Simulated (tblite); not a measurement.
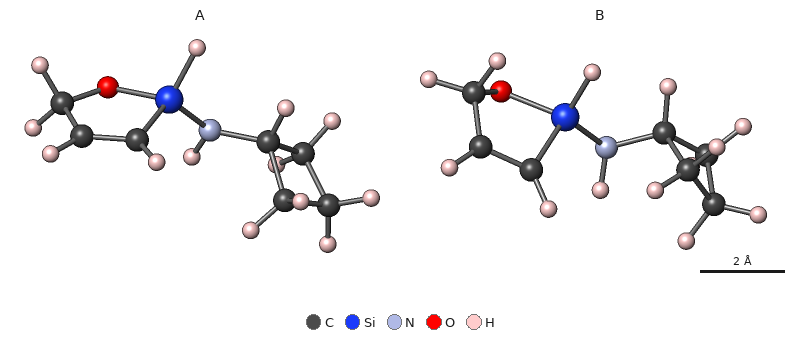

Two geometries of C₇H₁₃NOSi, drawn at one scale. One is the start of a relaxation, the other its converged end. The picture is a ball-and-stick view, seen at a tilt.

The calculation used GFN2-xTB geometry optimisation, gas phase (tblite 0.8.0). 

**Which one is relaxed?**

Structure A is the relaxed one. The energy falls by 32.3 kcal/mol in 126 geometry steps. An H atom moves most after the best rigid fit: 1.55 Å. By element the largest moves are H 1.55 Å, C 0.94 Å, N 0.55 Å, Si 0.52 Å, O 0.26 Å. Near-neighbour distances that change, for instance: O–Si 1.744 → 1.640 Å, C–C 1.492 → 1.547 Å, N–Si 1.758 → 1.711 Å, C–H 1.137 → 1.099 Å. Bond angles that change, for instance: Si–O–C 96.7° → 114.4°, Si–N–C 108.1° → 123.1°, C–Si–N 113.5° → 123.1°. Among other motions, torsion angles change about C–O by about 45°, N–Si by about 45°, C–C by about 35°. The run took 2.4 s on 1 thread of Arm Neoverse N1, with other jobs on the host.
